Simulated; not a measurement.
# Zn on the B site in BP: how the atoms around it move

Zn on the B site in BP, a crystal with space group F4̄3m: neutral, in a supercell of 64 atoms whose total spin moment was set to 1 μB. The atoms were relaxed with LDA.

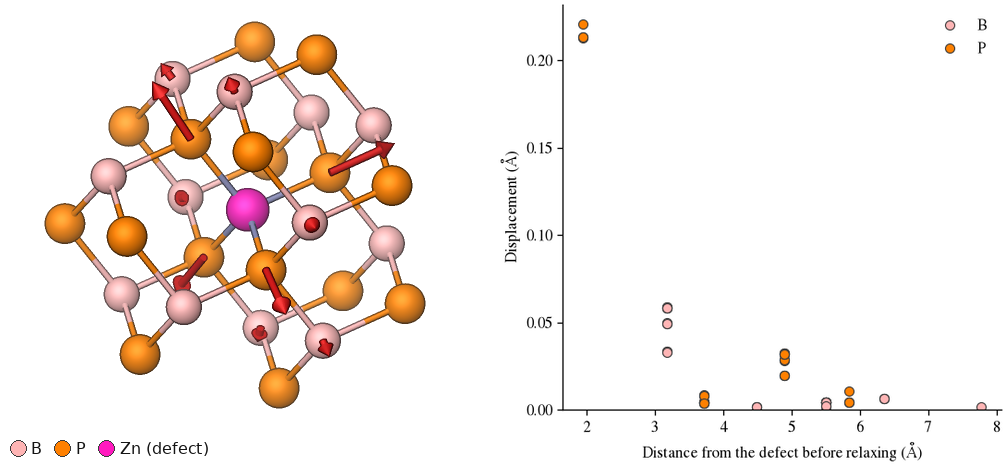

Left: the surroundings of the defect before relaxing, with arrows 7 times as long as the displacements. Right: how far each other atom moves.

The nearest neighbours of the Zn atom are four P. Their distance from it grows from 1.94 to 2.16 Å on average. The largest displacement of another atom is 0.22 Å; beyond 4.5 Å, half the shortest distance between a defect and its periodic image, no atom moves by more than 0.04 Å.

Run time: 27 s on 4 threads of Intel Xeon 6975P-C (Granite Rapids), shared host (relaxation of atoms, LDA, spin-polarised, ZnB31P32, 64 atoms, k-mesh 1×1×1, cutoff 420 eV).
